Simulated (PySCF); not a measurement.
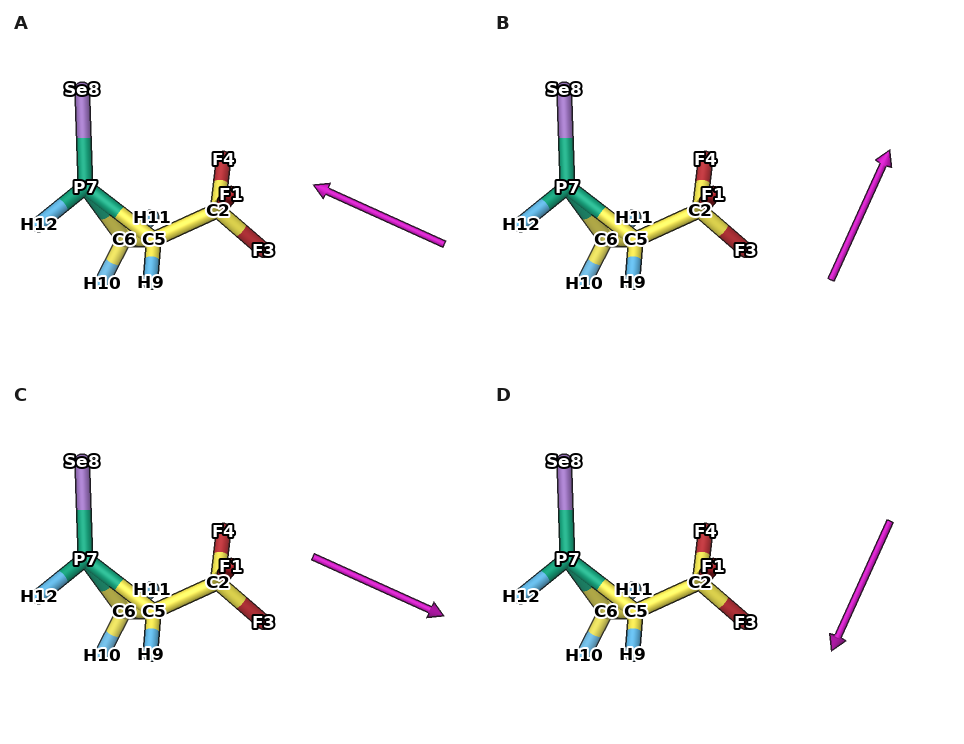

The same molecule four times, each with an arrow. Geometry: an end point of a reaction path computed with GFN2-xTB. Method: PBE0/pcSseg-1, gas phase (PySCF 2.14.0).

### Which arrow points along the dipole moment, from the negative to the positive end?

D. The dipole moment is 4.36 D; it points from the side of Se8 to the side of H10 (the outermost atoms at the two ends).

Run time: the PBE0/pcSseg-1 NMR shielding run behind this (12 atoms in its input) took 46 s on one thread of Arm Neoverse N1, with a peak memory of 0.9 GiB. The host was shared with other jobs.
